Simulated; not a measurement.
Run report: Sr3TiO, single-point calculation

- system: Sr3TiO (Pm-3m, 5 atoms in the cell)
- method: DFT PBE, scalar-relativistic, plane waves, PAW, spin-polarised

It belongs to a series of runs on one base structure; here: states by energy: transport at constant relaxation time. Figures and captions count atoms from 1; the log counts them from 0 in places.

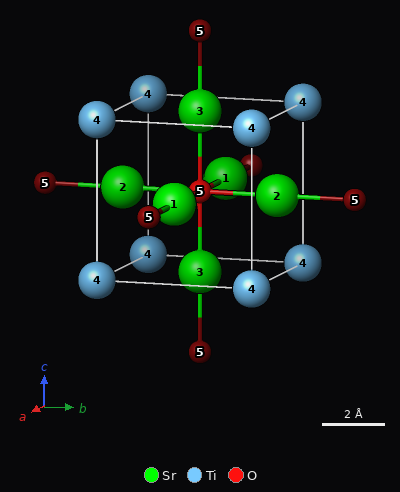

*The structure as given in the input (ball-and-stick view of the cell of the calculation, seen slightly off an axis; neighbours outside the cell are drawn fainter; atoms are numbered from 1 in the order of the input).*

**Input**
```yaml
crystal:
  lattice:
    - [5.27455659, 0.0, 0.0]
    - [0.0, 5.27455659, 0.0]
    - [0.0, 0.0, 5.27455659]
  atoms:
    - { symbol: Sr, position: [0.0, 0.5, 0.5] }
    - { symbol: Sr, position: [0.5, 0.0, 0.5] }
    - { symbol: Sr, position: [0.5, 0.5, 0.0] }
    - { symbol: Ti, position: [0.0, 0.0, 0.0], spin: 2.51 }
    - { symbol: O, position: [0.5, 0.5, 0.5] }
basis:
  ecutwfc: 420
kpoints:
  mp_grid: { grid: [8, 8, 8] }
hamiltonian:
  xc: pbe
scf:
  occupations: { method: gaussian, width: 0.2 }
output:
  eigenvalues: true
  populations: true
  states_by_energy: {}
magnetization:
  spin_polarized: true
checkpoint:
  read: start.run
  write: ck
  compress: false
  write_wavefunctions: false
  write_every: 100000
```

Launched with:
```bash
dft run input.yaml --threads 2 --pin off --max-ram 7168MiB --backend cpu --events-out ev --progress --plain --runs-dir out
```

**Log**
```
Warning: checkpoint.read: basis.xc_grid differs: saved 2, current 1 (points along each axis for each point of the dense box; where the key is left out runs that use forces, runs that use the stress, dielectric runs by a finite field, finite-displacement phonons, runs of phonons.displacement_patterns under a GGA or a meta-GGA, phonons by method: dfpt, dielectric runs by the response, runs on support functions, runs on PAW files under a meta-GGA or a hybrid on one, runs at kind: all_electron or under a hybrid on a GGA, runs under a text's formulas of a gradient, and runs on PAW files that evaluate rPW86 or Becke's exchange or LYP's correlation can take a finer level, which can go by the root key accuracy; a number is taken as typed: the saved number, typed, holds this deck to the state's level, where the deck is accepted there); the SCF iterates at this deck's level from the saved density; a trajectory continued from that state goes on on another energy surface; basis.xc_grid: 2, typed and accepted, keeps it on the saved one
Warning: checkpoint.read: spin seed differs: saved 2bd1867aa999…, current 85c3c1e38c67…; the loaded state replaces the seed-built initial guess (but the starting_ns of a DFT+U solve that opens without the state's occupation matrices), so the run may converge into the producing seed's basin, or, where the symmetry group that follows from this deck's starting moments and starting_ns does not hold the saved magnetisation, lose that magnetisation at its first build. Where atoms have moved since the state was saved, this difference can also decide whether moments are moved with them. A self-consistent run of this deck without the state starts from its starting moments and, under a DFT+U term, its starting_ns
Engine: dft, aarch64-unknown-linux-gnu
Pseudopotentials: kind: paw
Pseudopotential: Sr, paw, valence charge 10, recommended cutoff 420 eV (normal), Sr.paw
Pseudopotential: Ti, paw, valence charge 12, recommended cutoff 420 eV (normal), Ti.paw
Pseudopotential: O, paw, valence charge 6, recommended cutoff 420 eV (normal), O.paw
Functional definition: PBE
  parameter kappa = 0.804
  parameter beta = 0.06672455060314922
  exchange = pbe_x(kappa = kappa, mu = beta*pi^2/3)
  correlation = pbe_c(beta = beta)
Crystal: 5 atoms, lattice volume = 146.743 Å³
Basis set: ecut = 420 eV, 2897 PW (Γ)
Bands: 31, of which v1, the nominal top of the filled ones, is band 24 counted from 1 (23 counted from 0)
Symmetry: 48 space group operations
Space group: Pm-3m (ITA 221), of the structure as read, at distance tolerance 5.3e-5 Å
Magnetic group: BNS 221.92 (UNI 1594), of the structure as read, at distance tolerance 5.3e-5 Å
k-points: 35 of 512
Non-local potential: Sr, projectors of the file, l = 0: 3, l = 1: 2, l = 2: 2
Non-local potential: Ti, projectors of the file, l = 0: 3, l = 1: 2, l = 2: 3, l = 3: 1
Non-local potential: O, projectors of the file, l = 0: 2, l = 1: 2, l = 2: 1
PAW form: soft (Blöchl's): semilocal exchange-correlation on the pseudo side does not see the compensation charge
PAW one-centre angular grid: Sr, 110 points (default); XC on 64 Gauss nodes
PAW one-centre angular grid: Ti, 590 points (default); XC on 64 Gauss nodes
PAW one-centre angular grid: O, 110 points (default); XC on 64 Gauss nodes
Initial density: read from a saved state, or passed on in memory by an earlier SCF of this step, an earlier step, the calling program or the single point that the run made first
Starting moments: Σ|m| = 2.51 μB on 1 of 5 sites; this step starts from the density that it was given
Initial wavefunctions: pseudopotential atomic-orbital guess
Functional: x = pbe(κ = 0.804, μ = 0.2195149727645171), c = pbe(β = 0.06672455060314922)
iter 1 solved again at ethr=1.61e-6 eV; its pass at ethr=3.10e-3 eV (dr2=7.72e-4 eV) is discarded
SCF iter   1: F=—  HF=-13700.480664 eV  |F-HF|=—  |Δ(HF+E_count)|=         —  Δρ=3.43e-6 (↑3.42e-6 ↓3.43e-6)  dr2=2.28e-8  dr2_m=3.29e-11  M=3.556 μB ∫|m|=3.556 μB  β_m=0.30  ethr=1.61e-6  ⟨swp⟩=3.5  Hψ=16989  notcnv=0
eigensolver tolerance schedule: the retry pair's looser diagonalisation over-reported the residual by 33845.01 of it (diagonalisation noise at an unbounded share of the residual, at the tolerance the schedule requests for it); recorded, not acted on — ethr = c·dr2/N_el stays at c = 1.0e-1
preconditioner: auto → Kerker (q_TF=auto, 2.265 Å⁻¹)  [metal: Δε(μ)=0.004 eV  Ē_g=3.455 eV  σ=0.200 eV  W_gap=0.01  n_scr=26 (ndim 8)  ℏωp=11.5 eV  f_vac=0.000  D(μ)=7.31/eV (n_scr^D=80)]
spin=Collinear: Kerker preconditioning applied to the charge; magnetization (m = ρ↑ − ρ↓) channel mixes plain (no charge-response kernel on spin).
SCF iter   2: F=—  HF=-13700.480662 eV  |F-HF|=—  |Δ(HF+E_count)|=   2.72e-6  Δρ=2.61e-6 (↑2.61e-6 ↓2.52e-6)  dr2=1.35e-8  dr2_m=1.43e-10  M=3.556 μB ∫|m|=3.556 μB  β_m=0.52  ethr=4.75e-11  ⟨swp⟩=8.0  Hψ=10742  notcnv=0
SCF iter   3: F=-13700.480662 eV  HF=-13700.480662 eV  |F-HF|=7.32e-9  |Δ(HF+E_count)|=   2.64e-8  Δρ=1.91e-6 (↑1.91e-6 ↓1.47e-6)  dr2=8.39e-9  dr2_m=5.60e-10  M=3.556 μB ∫|m|=3.556 μB  ethr=2.82e-11  ⟨swp⟩=1.0  Hψ=5834  notcnv=0
SCF 1 converged in 3 iterations: F = -13700.480662 eV  dr2 = 8.39e-9
  greatest PAW one-centre occupation: 0.999 electrons in one spin orbital (limit 2), on the Ti atom at site 3 (counted from 0), in its partial waves of l = 0
NSCF: frozen V_eff on 8 k-points
SCF converged after 3 iterations
Magnetization: 3.5556 μB (25.7778 up, 22.2222 down)
Absolute magnetization: 3.5556 μB (∫|ρ↑−ρ↓|, with the PAW one-centre terms)
Spin contamination: 0.0246 ħ² per cell (⟨S²⟩ above its minimum at these occupations)
Per-site moments (μB) at R_I (Å): [(0.05346842107607242, 1.0878772966875), (0.053468421076072414, 1.0878772966875), (0.053468421076072616, 1.0878772966875), (2.282325107268531, 1.538490827173242), (0.030292939596689248, 1.0878772966875)]
Free energy (F): -13700.480662 eV
Harris-Foulkes:  -13700.480662 eV  (|F-HF|=7.32e-9)
Internal energy: -13700.334558 eV  (E = F + TS)
E sigma→0 (E₀):  -13700.407610 eV
Entropy (-TS):   -0.146104 eV (-29.221 meV/atom)
Fermi energy:    7.756837 eV
--- Per-component energies (eV) ---
  E_band       = -527.525075
  E_kinetic    = 1179.219794
  E_local      = -3562.915202  (includes V_loc(G=0)·N_el)
  E_nonlocal   = 667.474866
  E_hartree    = 1109.123351
  E_xc         = -688.743448
  E_vxc        = -698.901789  (∫ρ·V_xc dr)
  E_paw        = -9291.119240  (= ΣΔE_a)
  E_vpaw       = -330.649100  (= ΣTr[D̂ρ^β])
  E_aug_tail   = 0.002511  (compensation charges beyond the density's cutoff)
  E_ewald      = -3113.377189
  E_smearing   = -0.146104  (= −TS)
  E_closure    = -0.000000  (closes the sum)
  Σ components = -13700.480662   (vs F -13700.480662, Δ=0.00e0)
--- Band table (eV; the first three rows and the last of 70) ---
  k-point 0 ↑: bands = ["-49.6243", "-27.7463", "-27.6580", "-27.6580", "-25.9193", "-25.9193", "-25.9193", "-10.0382", "-10.0382", "-10.0382", "-9.7877", "-9.7382", "-9.7382", "-9.7382", "-9.5242", "-9.5242", "-9.5242", "3.7587", "4.9105", "4.9105", "4.9105", "6.7617", "6.7617", "7.2486", "7.2486", "7.2486", "9.6160", "9.6160", "9.6160", "9.8323", "9.8323"]
  k-point 1 ↑: bands = ["-49.6243", "-27.7433", "-27.6609", "-27.6580", "-25.9193", "-25.9193", "-25.9193", "-10.1787", "-10.0272", "-10.0272", "-9.8235", "-9.7421", "-9.7421", "-9.7402", "-9.5322", "-9.5322", "-9.3259", "3.8439", "4.7919", "4.8915", "4.8915", "6.7612", "6.8433", "7.2819", "7.2996", "7.2996", "9.2800", "9.3146", "9.3146", "9.5755", "10.1356"]
  k-point 2 ↑: bands = ["-49.6243", "-27.7351", "-27.6690", "-27.6579", "-25.9193", "-25.9193", "-25.9192", "-10.3993", "-9.9976", "-9.9976", "-9.8420", "-9.7547", "-9.7547", "-9.7449", "-9.5517", "-9.5517", "-9.0327", "4.0075", "4.6207", "4.8477", "4.8477", "6.6529", "7.0555", "7.3688", "7.4403", "7.4403", "8.6500", "8.9176", "8.9176", "9.4670", "10.3011"]
  k-point 34 ↓: bands = ["-47.9337", "-27.6368", "-27.6368", "-27.6368", "-24.2263", "-24.2263", "-24.2263", "-11.3068", "-9.9363", "-9.9363", "-9.9363", "-9.5118", "-9.5118", "-9.5118", "-9.4327", "-9.4327", "-8.0892", "3.7468", "3.7468", "3.7468", "6.5198", "8.2535", "8.2535", "8.2535", "8.8016", "8.8016", "8.8016", "9.4297", "9.4297", "10.9707", "10.9707"]
--- Löwdin populations: 5 sites ---
  site symbol       q [e]    m [muB]
     0     Sr      8.9166     0.0875
     1     Sr      8.9166     0.0875
     2     Sr      8.9166     0.0875
     3     Ti     12.2883     2.6782
     4      O      7.3917     0.0315
  spilling = 0.032711 (of n_electrons = 48.000000)
```

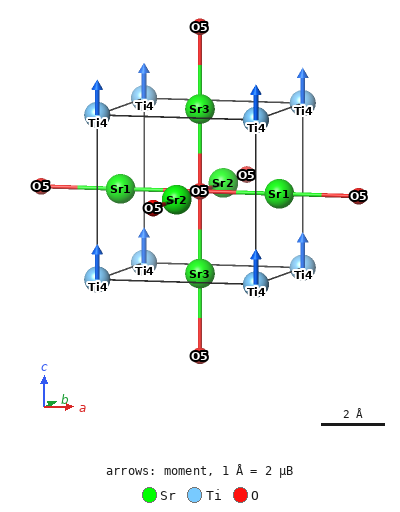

*Magnetic moments of the sites as blue arrows (ball-and-stick view of the cell of the calculation, seen slightly off an axis; bonded neighbours outside the cell are drawn too; atoms are numbered from 1 in the order of the input); small moments hardly show. The run is collinear, so the axis drawn is arbitrary.*

Site moments: Ti4 (2.28 μB); all 3 Sr atoms (0.05 μB). They are counted near the atoms and needn't add up to the moment of the cell.

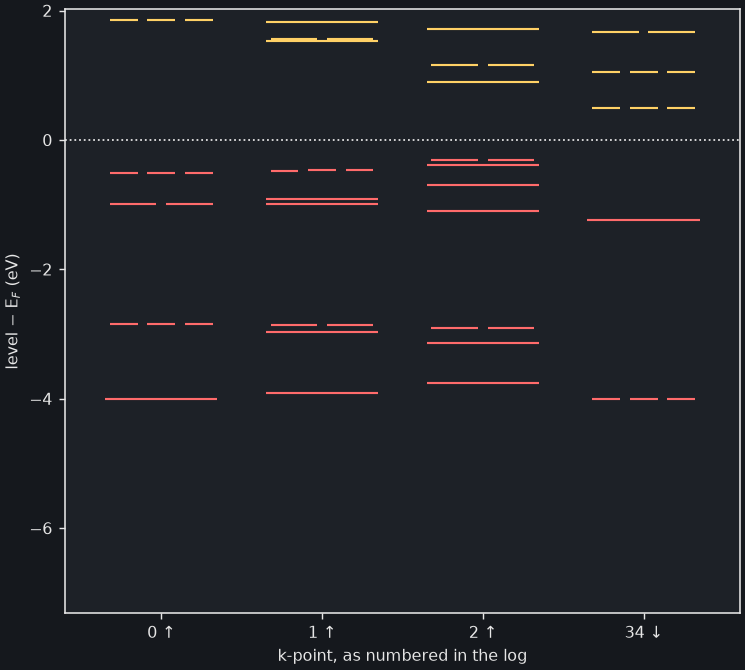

*Kohn–Sham levels near the Fermi level (dotted) at the few k-points that the log prints; levels within 0.02 eV of each other stand side by side.*

The system is metallic on the full mesh.

**Summary**

```csv
quantity,value
outcome,converged
space group (tolerance 0.01 Å),Pm-3m (221)
electrons treated,48
free energy,−13700.4807 eV
Fermi energy,7.757 eV
gap on the k-point mesh,none (metallic)
net moment of the cell,3.56 μB
integrated absolute moment,3.56 μB
hardware,"2 threads of Arm Neoverse V2, 24 GiB of memory available, shared host"
wall time,92 s (CPU time 3 min)
peak memory,0.97 GiB
```

Results for this metal are sensitive to the k-point mesh. The program warns: the state was not tested for a lower one.
